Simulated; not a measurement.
# The potential across K/Fe(110)

A slab of K/Fe(110) between vacuum on both sides (PBE, 7 × 7 k-points in the plane). The curve is the electrostatic potential energy of an electron, averaged over planes parallel to the surface; zero is the Fermi level.

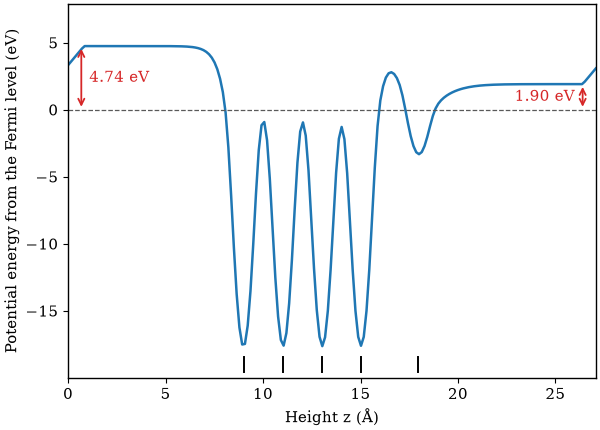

Away from the slab the potential is flat, and its height above the Fermi level is the work function: 1.90 eV on the upper face and 4.74 eV on the lower one. The difference of 2.84 eV is the step that the slab's dipole makes between its two sides. The kink at the cell's edge is the counter-step of the dipole correction. The ticks at the foot mark the five atomic layers, the adsorbate among them, 8.9 Å from the first to the last. There is one K atom to 23.3 Å² of surface. K sits on the upper face alone. The lower face is bare. Near the atoms the curve depends on how their cores are smoothed; only its flat parts count here. With so few layers the work function can still change by about a tenth of an eV as the slab grows.

Values given without a source come from calculations.

The run (relaxation of atoms and DOS, PBE, spin-polarised, KFe16, 17 atoms, k-mesh 7×7×1, cutoff 420 eV) took 13 min on 4 threads of Arm Neoverse V2, shared host.
